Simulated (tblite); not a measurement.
## Run report: C$_{4}$H$_{10}$Al, geometry relaxation (part 1 of 2)

C$_{4}$H$_{10}$Al, multiplicity 2, SMILES C[CH2][Al][CH2]C, computed with GFN2-xTB geometry optimisation, gas phase (tblite 0.8.0).

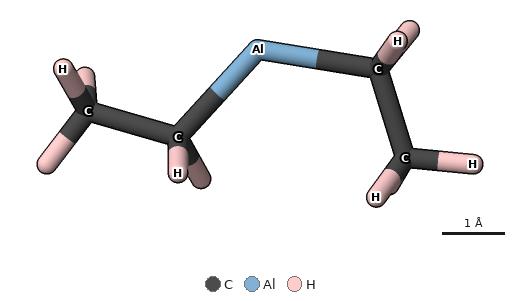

Figure 1. The structure as given in the input (stick view, seen on its broad side). Sticks mark near contacts.

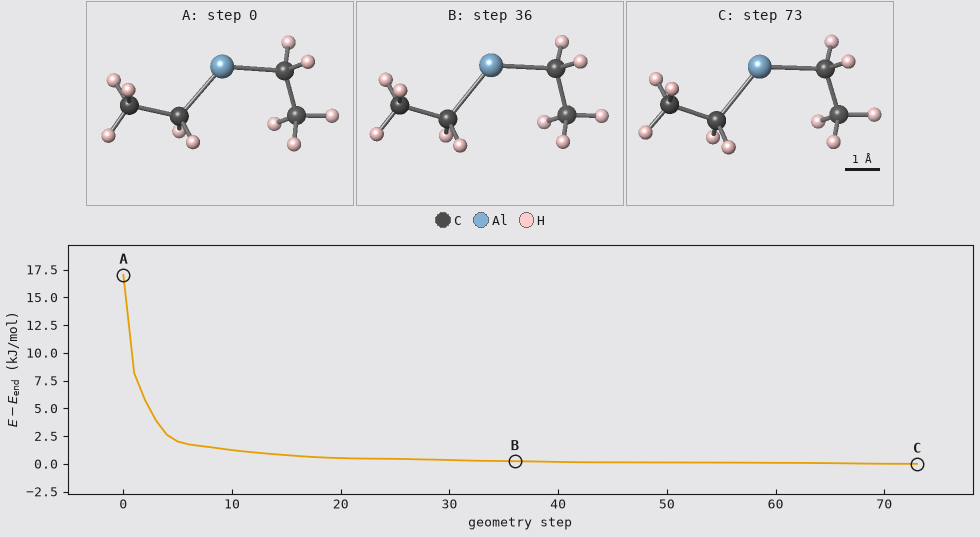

Figure 2. Frames of the relaxation (ball-and-stick view, seen at a tilt) above the curves, on which the letters mark them (steps are counted from 0).

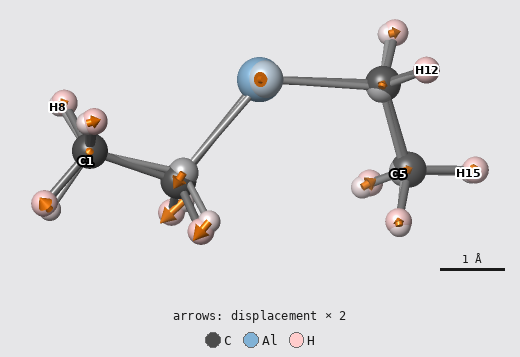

Figure 3. Start (faint) and end (solid) with the displacements as orange arrows, magnified 2 times (ball-and-stick view, seen at a tilt). The two geometries are laid on each other by the best rigid fit. After 73 geometry steps the energy has fallen by 17.0 kJ/mol. Largest force component: 1.5 eV/Å at the start, 0.009 eV/Å at the end. H9 moves most after the best rigid fit: 0.26 Å. Largest moves by element: H 0.26 Å, C 0.15 Å, Al 0.14 Å. Distances before and after: C2–Al3 1.939 → 2.037 Å, Al3–C4 1.984 → 2.035 Å, C5–H14 1.123 → 1.090 Å, C4–C5 1.509 → 1.536 Å. Among the angles that change: C1–C2–Al3 117.2° → 109.4°, Al3–C2–H10 106.6° → 112.3°, Al3–C2–H9 108.1° → 112.2°. (Atoms are counted from 1 in the order of the input.)

The input that produced these results follows, with the program's output.

## Input file
```
{"job": {"kind": "relax", "xc": "GFN2-xTB", "basis": "xTB"}, "charge": 0, "multiplicity": 2}
C      2.654600    -0.591000     0.721400
C      1.348900    -0.361100    -0.102600
Al    -0.126800     0.513900     0.800800
C     -1.951100     0.662300     0.034400
C     -2.156600    -0.019800    -1.296000
H      3.022900     0.359400     1.119200
H      3.437800    -1.039700     0.111600
H      2.478400    -1.234600     1.597700
H      0.990400    -1.337400    -0.479400
H      1.562100     0.225600    -0.983100
H     -2.660900     0.233200     0.794500
H     -2.213400     1.715900     0.004900
H     -1.952100    -1.094700    -1.260500
H     -1.484200     0.411300    -2.086100
H     -3.194000     0.113800    -1.674800
```

The first line tells a small driver script what to run in tblite; the rest is the geometry in Å.

Command:
```bash
OMP_NUM_THREADS=1 python <driver script> task.json out
```

## Log
```
step      E/eV     max force
  0    -397.69978    1.565
  1    -397.79162    0.882
  2    -397.81685    0.596
  3    -397.83576    0.332
  4    -397.84919    0.329
  5    -397.85553    0.177
  6    -397.85818    0.144
  7    -397.85957    0.103
  8    -397.86078    0.136
  9    -397.86220    0.142
 10    -397.86354    0.101
 11    -397.86467    0.071
 12    -397.86567    0.086
 13    -397.86661    0.088
 14    -397.86746    0.084
 15    -397.86824    0.083
 16    -397.86900    0.081
 17    -397.86970    0.072
 18    -397.87026    0.053
 19    -397.87067    0.054
 20    -397.87101    0.052
 21    -397.87128    0.036
 22    -397.87144    0.027
 23    -397.87153    0.020
 24    -397.87161    0.024
 25    -397.87173    0.031
 26    -397.87191    0.035
 27    -397.87213    0.037
 28    -397.87233    0.044
 29    -397.87254    0.047
 30    -397.87279    0.045
 31    -397.87309    0.040
 32    -397.87336    0.037
 33    -397.87354    0.033
 34    -397.87367    0.026
 35    -397.87379    0.027
 36    -397.87391    0.025
 37    -397.87405    0.027
 38    -397.87420    0.033
 39    -397.87439    0.037
 40    -397.87459    0.029
 41    -397.87475    0.028
 42    -397.87485    0.023
 43    -397.87492    0.025
 44    -397.87496    0.015
 45    -397.87498    0.013
 46    -397.87500    0.011
 47    -397.87502    0.020
 48    -397.87506    0.024
 49    -397.87509    0.018
 50    -397.87511    0.013
 51    -397.87513    0.011
 52    -397.87515    0.014
 53    -397.87517    0.017
 54    -397.87519    0.012
 55    -397.87521    0.015
 56    -397.87523    0.016
 57    -397.87527    0.018
 58    -397.87533    0.024
 59    -397.87539    0.019
 60    -397.87543    0.014
 61    -397.87546    0.013
 62    -397.87549    0.020
 63    -397.87555    0.027
 64    -397.87563    0.029
 65    -397.87573    0.028
 66    -397.87583    0.026
 67    -397.87596    0.029
 68    -397.87611    0.029
 69    -397.87622    0.022
 70    -397.87628    0.015
 71    -397.87632    0.013
 72    -397.87634    0.012
 73    -397.87636    0.009
```

## Trajectory as extended XYZ (Å, eV, eV/Å), 32 of the 74 frames kept, from step=0 to step=73
```
15
Properties=species:S:1:pos:R:3:forces:R:3 step=0 energy=-397.69978
C     2.6546   -0.5910    0.7214   -0.3900   0.1480   0.0690
C     1.3489   -0.3611   -0.1026    0.9370  -1.0800   0.3880
Al   -0.1268    0.5139    0.8008   -0.2940   0.5550   1.0760
C    -1.9511    0.6623    0.0344   -0.4050  -0.4820   0.8830
C    -2.1566   -0.0198   -1.2960   -0.2720   0.2080  -1.5270
H     3.0229    0.3594    1.1192   -0.0170  -0.0540  -0.1580
H     3.4378   -1.0397    0.1116   -0.0220  -0.0050   0.0170
H     2.4784   -1.2346    1.5977   -0.0770   0.1110  -0.4060
H     0.9904   -1.3374   -0.4794    0.1650   0.0150  -0.0600
H     1.5621    0.2256   -0.9831    0.3870   0.2530  -0.6080
H    -2.6609    0.2332    0.7945    0.2370   0.1450  -0.4290
H    -2.2134    1.7159    0.0049   -0.2360   0.4120  -0.2760
H    -1.9521   -1.0947   -1.2605   -0.0220   0.2210   0.1270
H    -1.4842    0.4113   -2.0861   -0.4640  -0.3240   0.6950
H    -3.1940    0.1138   -1.6748    0.4730  -0.1210   0.2090
15
Properties=species:S:1:pos:R:3:forces:R:3 step=2 energy=-397.81685
C     2.6496   -0.5891    0.7220    0.1410  -0.0130  -0.0340
C     1.3715   -0.3834   -0.0969   -0.0110   0.0610  -0.1170
Al   -0.1321    0.5303    0.8341    0.0860   0.2160   0.5490
C    -1.9612    0.6528    0.0483   -0.0210   0.0870  -0.1820
C    -2.1631   -0.0170   -1.3241   -0.0530  -0.0160   0.2470
H     3.0220    0.3587    1.1141   -0.0210   0.0370  -0.1000
H     3.4362   -1.0391    0.1138    0.0330  -0.0050   0.0500
H     2.4753   -1.2323    1.5864   -0.0910  -0.0430  -0.1130
H     0.9962   -1.3405   -0.4822    0.1670  -0.1660  -0.0690
H     1.5736    0.2286   -0.9953    0.2240  -0.1450   0.0290
H    -2.6594    0.2345    0.7848   -0.2230  -0.1000  -0.0550
H    -2.2202    1.7243   -0.0033   -0.1230  -0.0440  -0.1520
H    -1.9534   -1.0865   -1.2580   -0.0310   0.0950   0.0010
H    -1.4939    0.4049   -2.0704    0.0380   0.0510   0.0230
H    -3.1851    0.1109   -1.6714   -0.1170  -0.0140  -0.0760
15
Properties=species:S:1:pos:R:3:forces:R:3 step=5 energy=-397.85553
C     2.6557   -0.5890    0.7177   -0.0530   0.0020  -0.0320
C     1.3756   -0.3867   -0.1028   -0.1500   0.0870   0.0340
Al   -0.1255    0.5553    0.8978    0.0500  -0.1020  -0.1040
C    -1.9667    0.6569    0.0472    0.0450   0.0480   0.1280
C    -2.1700   -0.0137   -1.3178    0.0380   0.0230   0.0480
H     3.0207    0.3636    1.1023    0.0150   0.0200  -0.0220
H     3.4432   -1.0411    0.1175    0.0800  -0.0240  -0.0210
H     2.4649   -1.2368    1.5720   -0.0150  -0.0330   0.0190
H     1.0178   -1.3556   -0.4887    0.1020   0.0390   0.0310
H     1.6025    0.2149   -0.9988    0.0790  -0.0690   0.0120
H    -2.6797    0.2275    0.7714   -0.0840   0.0240  -0.0670
H    -2.2375    1.7238   -0.0233   -0.0920  -0.0280  -0.0540
H    -1.9568   -1.0779   -1.2555   -0.0140  -0.0600   0.0280
H    -1.4955    0.4074   -2.0602    0.0120   0.0580  -0.0120
H    -3.1925    0.1084   -1.6767   -0.0130   0.0150   0.0120
15
Properties=species:S:1:pos:R:3:forces:R:3 step=7 energy=-397.85957
C     2.6542   -0.5889    0.7157   -0.0040  -0.0020   0.0130
C     1.3697   -0.3829   -0.1022    0.0820  -0.0270   0.0070
Al   -0.1225    0.5530    0.9001   -0.0270  -0.0620  -0.0780
C    -1.9655    0.6597    0.0526   -0.0360  -0.0110   0.0180
C    -2.1687   -0.0124   -1.3142    0.0270  -0.0070  -0.0140
H     3.0211    0.3649    1.0996   -0.0010  -0.0250  -0.0190
H     3.4473   -1.0422    0.1172   -0.0370   0.0210   0.0140
H     2.4629   -1.2388    1.5709    0.0030   0.0130  -0.0190
H     1.0256   -1.3555   -0.4879    0.0300   0.0190   0.0190
H     1.6101    0.2097   -0.9987    0.0360  -0.0110  -0.0250
H    -2.6869    0.2279    0.7665   -0.0560   0.0300  -0.0230
H    -2.2446    1.7224   -0.0285   -0.0640   0.0110  -0.0180
H    -1.9580   -1.0795   -1.2537   -0.0090   0.0150   0.0260
H    -1.4952    0.4107   -2.0593   -0.0170   0.0200   0.0380
H    -3.1935    0.1090   -1.6763    0.0710   0.0160   0.0620
15
Properties=species:S:1:pos:R:3:forces:R:3 step=9 energy=-397.86220
C     2.6533   -0.5890    0.7155    0.0540   0.0000   0.0290
C     1.3712   -0.3813   -0.1018    0.1220  -0.0390  -0.0610
Al   -0.1226    0.5454    0.8934   -0.0620  -0.0070  -0.0020
C    -1.9674    0.6613    0.0571   -0.0830   0.0050  -0.0660
C    -2.1653   -0.0120   -1.3113    0.0020  -0.0050   0.0210
H     3.0216    0.3641    1.0967    0.0090   0.0030   0.0150
H     3.4474   -1.0414    0.1177   -0.0410   0.0080   0.0050
H     2.4620   -1.2393    1.5695    0.0020   0.0100   0.0040
H     1.0328   -1.3541   -0.4858   -0.0170  -0.0490  -0.0130
H     1.6176    0.2053   -1.0002    0.0230   0.0150  -0.0370
H    -2.6964    0.2306    0.7619   -0.0470   0.0090   0.0190
H    -2.2542    1.7218   -0.0329   -0.0210   0.0080   0.0050
H    -1.9593   -1.0800   -1.2504    0.0210   0.0250   0.0150
H    -1.4956    0.4149   -2.0564    0.0190   0.0010   0.0310
H    -3.1891    0.1109   -1.6711    0.0200   0.0150   0.0350
15
Properties=species:S:1:pos:R:3:forces:R:3 step=12 energy=-397.86567
C     2.6576   -0.5887    0.7178    0.0080   0.0090  -0.0090
C     1.3835   -0.3831   -0.1085   -0.0590   0.0050  -0.0320
Al   -0.1293    0.5343    0.8864   -0.0130  -0.0160  -0.0170
C    -1.9800    0.6652    0.0594   -0.0280   0.0210   0.0330
C    -2.1616   -0.0111   -1.3057   -0.0360   0.0130  -0.0060
H     3.0244    0.3649    1.0951    0.0290   0.0240   0.0490
H     3.4465   -1.0411    0.1183    0.0600  -0.0350  -0.0060
H     2.4605   -1.2396    1.5687    0.0120   0.0080   0.0370
H     1.0432   -1.3590   -0.4852   -0.0010  -0.0320  -0.0330
H     1.6338    0.1998   -1.0080    0.0190   0.0010  -0.0320
H    -2.7171    0.2353    0.7566   -0.0210   0.0020   0.0300
H    -2.2717    1.7228   -0.0399    0.0050   0.0300   0.0200
H    -1.9577   -1.0784   -1.2436    0.0460   0.0000   0.0060
H    -1.4928    0.4209   -2.0479    0.0440  -0.0170   0.0150
H    -3.1834    0.1149   -1.6616   -0.0650  -0.0120  -0.0550
15
Properties=species:S:1:pos:R:3:forces:R:3 step=14 energy=-397.86746
C     2.6613   -0.5879    0.7187   -0.0340   0.0030  -0.0290
C     1.3876   -0.3847   -0.1154   -0.0440   0.0050   0.0210
Al   -0.1349    0.5276    0.8816    0.0220  -0.0290  -0.0360
C    -1.9902    0.6686    0.0617    0.0070   0.0030   0.0520
C    -2.1628   -0.0098   -1.3034   -0.0300   0.0130  -0.0140
H     3.0282    0.3669    1.0986    0.0040  -0.0320   0.0050
H     3.4498   -1.0435    0.1186    0.0380  -0.0030   0.0390
H     2.4610   -1.2385    1.5711    0.0190   0.0340  -0.0090
H     1.0477   -1.3647   -0.4880    0.0330   0.0310  -0.0270
H     1.6433    0.1975   -1.0152   -0.0010  -0.0350  -0.0020
H    -2.7294    0.2380    0.7570   -0.0090   0.0150   0.0140
H    -2.2800    1.7261   -0.0412    0.0010   0.0260   0.0260
H    -1.9528   -1.0768   -1.2395    0.0110   0.0220   0.0060
H    -1.4877    0.4222   -2.0416   -0.0010  -0.0170   0.0280
H    -3.1851    0.1160   -1.6610   -0.0140  -0.0370  -0.0740
15
Properties=species:S:1:pos:R:3:forces:R:3 step=16 energy=-397.86900
C     2.6626   -0.5870    0.7177   -0.0110  -0.0070  -0.0060
C     1.3885   -0.3855   -0.1204    0.0470  -0.0110   0.0170
Al   -0.1385    0.5193    0.8737    0.0130  -0.0090  -0.0090
C    -1.9988    0.6719    0.0662   -0.0070  -0.0050  -0.0140
C    -2.1659   -0.0078   -1.3015   -0.0050   0.0060   0.0170
H     3.0317    0.3662    1.1022   -0.0210  -0.0400  -0.0400
H     3.4550   -1.0455    0.1218   -0.0140   0.0270   0.0540
H     2.4629   -1.2350    1.5729   -0.0010   0.0250  -0.0300
H     1.0533   -1.3676   -0.4925    0.0320   0.0320  -0.0230
H     1.6506    0.1932   -1.0214   -0.0180  -0.0350   0.0130
H    -2.7406    0.2415    0.7591   -0.0010   0.0220   0.0060
H    -2.2864    1.7306   -0.0397    0.0060  -0.0010   0.0340
H    -1.9477   -1.0738   -1.2355   -0.0280   0.0300   0.0120
H    -1.4832    0.4222   -2.0345   -0.0340   0.0060   0.0240
H    -3.1877    0.1142   -1.6660    0.0430  -0.0420  -0.0550
15
Properties=species:S:1:pos:R:3:forces:R:3 step=19 energy=-397.87067
C     2.6636   -0.5868    0.7166    0.0190  -0.0050   0.0230
C     1.3941   -0.3875   -0.1249    0.0140  -0.0120  -0.0170
Al   -0.1414    0.5092    0.8648   -0.0090   0.0060   0.0060
C    -2.0095    0.6756    0.0703   -0.0040   0.0010  -0.0110
C    -2.1694   -0.0048   -1.2973    0.0120  -0.0060   0.0040
H     3.0334    0.3634    1.1014   -0.0140   0.0470  -0.0230
H     3.4604   -1.0456    0.1302    0.0110  -0.0060  -0.0070
H     2.4635   -1.2299    1.5727   -0.0340  -0.0300   0.0220
H     1.0639   -1.3687   -0.5002    0.0060  -0.0270  -0.0130
H     1.6581    0.1851   -1.0276   -0.0030   0.0220  -0.0080
H    -2.7540    0.2481    0.7616    0.0040   0.0090   0.0080
H    -2.2936    1.7352   -0.0346    0.0120  -0.0030   0.0220
H    -1.9456   -1.0683   -1.2289   -0.0250  -0.0210   0.0230
H    -1.4816    0.4242   -2.0243   -0.0050   0.0360  -0.0100
H    -3.1859    0.1077   -1.6777    0.0150  -0.0110  -0.0170
15
Properties=species:S:1:pos:R:3:forces:R:3 step=21 energy=-397.87128
C     2.6652   -0.5871    0.7179   -0.0070   0.0030   0.0020
C     1.3979   -0.3896   -0.1276   -0.0330  -0.0060  -0.0090
Al   -0.1428    0.5063    0.8627    0.0060  -0.0080  -0.0130
C    -2.0137    0.6768    0.0710    0.0130  -0.0010   0.0250
C    -2.1699   -0.0041   -1.2958    0.0030  -0.0050  -0.0190
H     3.0326    0.3656    1.0987   -0.0120   0.0340  -0.0030
H     3.4630   -1.0457    0.1334    0.0210  -0.0170  -0.0070
H     2.4610   -1.2300    1.5737   -0.0180  -0.0080   0.0170
H     1.0688   -1.3709   -0.5043    0.0100  -0.0240  -0.0050
H     1.6606    0.1834   -1.0304    0.0080   0.0250  -0.0020
H    -2.7586    0.2513    0.7629    0.0020  -0.0030   0.0040
H    -2.2954    1.7368   -0.0310    0.0080   0.0100   0.0030
H    -1.9471   -1.0675   -1.2246    0.0000  -0.0220   0.0130
H    -1.4819    0.4277   -2.0209    0.0120   0.0140  -0.0090
H    -3.1835    0.1041   -1.6837   -0.0130   0.0070   0.0010
15
Properties=species:S:1:pos:R:3:forces:R:3 step=24 energy=-397.87161
C     2.6651   -0.5870    0.7185   -0.0110   0.0030  -0.0080
C     1.3977   -0.3914   -0.1300    0.0080  -0.0110  -0.0070
Al   -0.1429    0.5038    0.8597    0.0070  -0.0050  -0.0020
C    -2.0148    0.6772    0.0725    0.0000  -0.0020  -0.0080
C    -2.1699   -0.0041   -1.2960   -0.0010   0.0040   0.0090
H     3.0305    0.3687    1.0970   -0.0200  -0.0100  -0.0060
H     3.4652   -1.0468    0.1353   -0.0140   0.0050   0.0190
H     2.4585   -1.2298    1.5752   -0.0020   0.0220  -0.0100
H     1.0719   -1.3739   -0.5070    0.0120  -0.0080  -0.0110
H     1.6618    0.1848   -1.0313    0.0000   0.0010   0.0110
H    -2.7602    0.2526    0.7643    0.0040  -0.0050  -0.0020
H    -2.2947    1.7383   -0.0284    0.0090  -0.0040  -0.0030
H    -1.9478   -1.0684   -1.2216    0.0050   0.0120  -0.0050
H    -1.4810    0.4302   -2.0199    0.0020  -0.0130   0.0070
H    -3.1833    0.1030   -1.6864    0.0020   0.0100   0.0160
15
Properties=species:S:1:pos:R:3:forces:R:3 step=26 energy=-397.87191
C     2.6630   -0.5863    0.7178    0.0040  -0.0010   0.0060
C     1.3970   -0.3945   -0.1332    0.0320  -0.0090  -0.0100
Al   -0.1416    0.5004    0.8562   -0.0080   0.0020   0.0150
C    -2.0150    0.6773    0.0740   -0.0060   0.0000  -0.0270
C    -2.1698   -0.0037   -1.2956    0.0010   0.0080   0.0320
H     3.0256    0.3711    1.0947   -0.0150  -0.0090  -0.0060
H     3.4660   -1.0477    0.1394   -0.0230   0.0150   0.0130
H     2.4555   -1.2267    1.5758   -0.0060   0.0160   0.0020
H     1.0768   -1.3784   -0.5111    0.0080   0.0020  -0.0270
H     1.6633    0.1868   -1.0306   -0.0110  -0.0170  -0.0030
H    -2.7613    0.2529    0.7653    0.0080   0.0000  -0.0060
H    -2.2929    1.7393   -0.0267    0.0080  -0.0180  -0.0010
H    -1.9477   -1.0682   -1.2192    0.0000   0.0240  -0.0160
H    -1.4795    0.4309   -2.0184   -0.0080  -0.0210   0.0100
H    -3.1834    0.1039   -1.6863    0.0160   0.0070   0.0170
15
Properties=species:S:1:pos:R:3:forces:R:3 step=28 energy=-397.87233
C     2.6599   -0.5853    0.7172    0.0060  -0.0030   0.0210
C     1.3980   -0.4003   -0.1391    0.0060   0.0010  -0.0040
Al   -0.1403    0.4950    0.8525   -0.0110  -0.0030   0.0160
C    -2.0159    0.6776    0.0757    0.0090   0.0030   0.0000
C    -2.1698   -0.0024   -1.2932    0.0050   0.0040   0.0170
H     3.0170    0.3748    1.0904    0.0020   0.0120   0.0060
H     3.4663   -1.0483    0.1466   -0.0030   0.0110  -0.0080
H     2.4501   -1.2210    1.5770   -0.0110  -0.0030   0.0320
H     1.0861   -1.3855   -0.5198    0.0040   0.0140  -0.0400
H     1.6660    0.1884   -1.0306   -0.0150  -0.0300  -0.0290
H    -2.7632    0.2537    0.7660    0.0090   0.0050  -0.0040
H    -2.2903    1.7402   -0.0245    0.0000  -0.0100  -0.0010
H    -1.9475   -1.0663   -1.2161   -0.0040   0.0050  -0.0170
H    -1.4777    0.4308   -2.0148   -0.0060  -0.0130   0.0010
H    -3.1826    0.1056   -1.6854    0.0090   0.0070   0.0120
15
Properties=species:S:1:pos:R:3:forces:R:3 step=31 energy=-397.87309
C     2.6547   -0.5836    0.7193   -0.0180   0.0080   0.0030
C     1.3996   -0.4099   -0.1494   -0.0350   0.0090   0.0000
Al   -0.1391    0.4848    0.8486    0.0200  -0.0260   0.0050
C    -2.0153    0.6784    0.0793    0.0200   0.0000   0.0350
C    -2.1691    0.0000   -1.2878    0.0070  -0.0140  -0.0370
H     3.0028    0.3828    1.0847    0.0120   0.0090   0.0180
H     3.4665   -1.0474    0.1580    0.0140   0.0010   0.0010
H     2.4393   -1.2113    1.5842   -0.0010  -0.0010   0.0160
H     1.1023   -1.3951   -0.5412   -0.0050   0.0130  -0.0110
H     1.6678    0.1861   -1.0356    0.0020  -0.0150  -0.0310
H    -2.7646    0.2557    0.7671    0.0020   0.0040   0.0150
H    -2.2858    1.7408   -0.0209   -0.0080   0.0210   0.0000
H    -1.9478   -1.0633   -1.2138   -0.0080  -0.0390   0.0030
H    -1.4752    0.4288   -2.0091    0.0120   0.0210  -0.0200
H    -3.1802    0.1101   -1.6814   -0.0150   0.0090   0.0020
```

The GFN2-xTB geometry optimisation behind this (15 atoms in its input) took 0.66 s of wall time on one thread of Arm Neoverse N1. The host was shared, so the time is rough.
